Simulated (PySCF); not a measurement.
**BeH2 (beryllium dihydride): r2SCAN/aug-cc-pVTZ**

Aim: the energy change on altering one bond length of BeH2 (beryllium dihydride) at r2SCAN/aug-cc-pVTZ, from 2 runs. The job is set up through a Python script.

The calculation is run with PySCF 2.14.0.

3 further runs of the same task are left out: 3 set aside as unsound or not needed. Runs told in other sessions of the task aren't counted.

### Step 1. The structure to begin with

BeH2 has 3 atoms, charge 0, and is taken as a singlet. As SMILES, `[BeH2]`. Geometry: a GFN2-xTB relaxation, a rough one for these elements and not checked as a minimum.

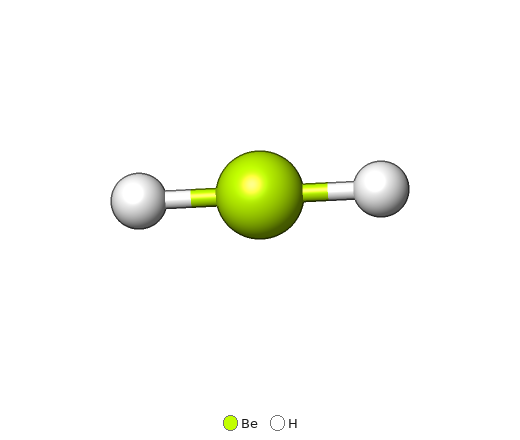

The structure, seen from a chosen angle (beryllium green, hydrogen white).

### Step 2. The energy at r2SCAN/aug-cc-pVTZ

calc.py

```python
# beryllium dihydride
from pyscf import gto, dft

system = gto.M(
    atom='''
Be       0.000610      -0.000320       0.000290
H        0.710620       0.942160       0.493580
H       -0.711220      -0.941840      -0.493870
''',
    verbose=3,
    max_memory=1860,
    basis='aug-cc-pvtz',
)

myscf = dft.RKS(system)
myscf.xc = 'r2scan'
myscf.grids.level = 5
myscf.conv_tol = 1e-10
myscf.kernel()
if not myscf.converged:
    myscf = myscf.newton().run(myscf.mo_coeff, myscf.mo_occ)

etot = myscf.e_tot
print('E = %.10f Eh' % etot)
```

Launch:

```console
$ OMP_NUM_THREADS=1 python calc.py
```

What it wrote:

```text
converged SCF energy = -15.8898372917259
E = -15.8898372917 Eh
```

Run time: 8.7 s. Hardware: 1 thread of Arm Neoverse V1, shared host; peak memory 0.47 GiB.

### Step 3. The distorted shape at the same level

input.py

```python
from pyscf import gto, dft

system = gto.M(
    atom=[
    ('Be', (-0.851405, -1.131300, -0.591660)),
    ('H', (0.710620, 0.942160, 0.493580)),
    ('H', (-1.563235, -2.072820, -1.085820)),
],
    verbose=3,
    basis='aug-cc-pvtz',
    charge=0,
    max_memory=1860,
)

mf = dft.RKS(system, xc='r2scan')
mf.grids.level = 5
mf.conv_tol = 1e-10
mf.kernel()
if not mf.converged:
    mf = mf.newton().run(mf.mo_coeff, mf.mo_occ)

etot = mf.e_tot
print('E(%s) = %.9f' % ('R2SCAN', etot))
```

Launch:

```console
$ OMP_NUM_THREADS=1 python input.py
```

What it wrote:

```text
converged SCF energy = -15.7581565769474
E(R2SCAN) = -15.758156577
```

Wall time 12 s (1 thread of Arm Neoverse V1, shared host); peak memory 0.47 GiB.

### Step 4. What came out

At r2SCAN/aug-cc-pVTZ:

```
                                                          quantity         value
                                         first shape: total energy  -15.88984 Eh
                                        first shape: dipole moment        0.00 D
                                          first shape: HOMO energy      -7.90 eV
                                          first shape: LUMO energy      -1.03 eV
                                        first shape: HOMO–LUMO gap       6.87 eV
                                     distorted shape: total energy  -15.75816 Eh
                                    distorted shape: dipole moment        2.71 D
                                      distorted shape: HOMO energy      -5.77 eV
                                      distorted shape: LUMO energy      -3.15 eV
                                    distorted shape: HOMO–LUMO gap       2.62 eV
energy change with the Be1–H2 bond stretched from 1.279 to 2.814 Å      3.583 eV
```

One bond (distorted shape) is far stretched, which a spin-restricted single reference describes badly; a broken-symmetry solution may lie lower. With the Be1–H2 bond stretched from 1.279 to 2.814 Å the energy rises by 3.58 eV (346 kJ/mol). The first shape isn't relaxed at this level, so the change isn't measured from a minimum. A restricted reference can't describe the breaking bond well at this length. Mulliken charges (distorted shape) run from -0.24 on H2 to +0.13 on H3; in a basis this large or diffuse they mean little.
